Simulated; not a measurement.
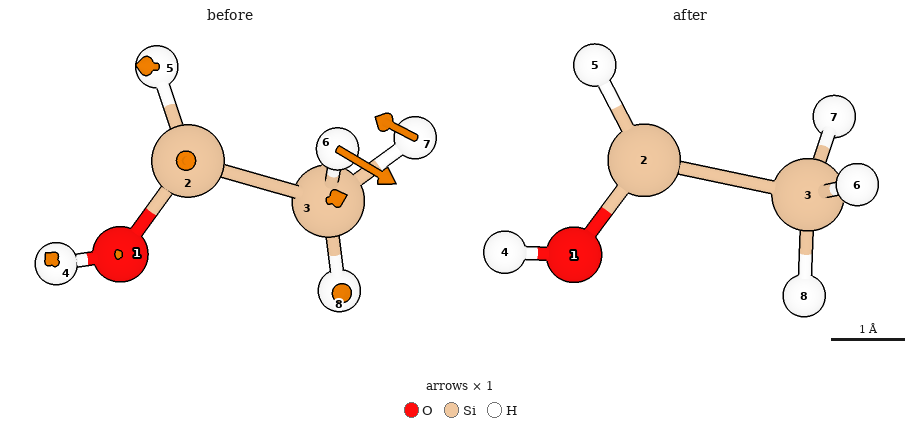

The structure of Si$_{2}$H$_{5}$O (charge +1) before (left) and after (right) a relaxation, at one scale. The orange arrows give the displacements, at their true length.

The picture is a ball-and-stick view, seen at a tilt.

Method: RKS PBE-D4/def2-SVP. (force threshold 0.03 eV/Å; at most 250 steps)

### Describe what moved and what it gained.

The largest move after the best rigid fit is that of H6, 1.02 Å. Largest moves by element: H 1.02 Å, Si 0.50 Å, O 0.12 Å. Among the contacts that change: Si3–H6 1.420 → 1.499 Å, O1–H4 0.961 → 0.981 Å, Si2–H5 1.483 → 1.502 Å, Si3–H8 1.481 → 1.494 Å. Bond angles that change, for instance: H6–Si3–H7 71.1° → 113.7°, Si2–Si3–H6 59.6° → 102.0°, H6–Si3–H8 151.3° → 115.3°. After 15 geometry steps the energy has fallen by 89.3 kcal/mol. Largest force component: 4 eV/Å at the start, 0.03 eV/Å at the end.

The run behind this (8 atoms in its input) took 12 s of wall time on 2 threads of Intel Xeon at 2.3 GHz. Launch command: `dft run in.yaml --threads 2 --pin off --events-out ev --progress --plain --max-ram 4352MiB`. The host was shared, and the program was a development build.
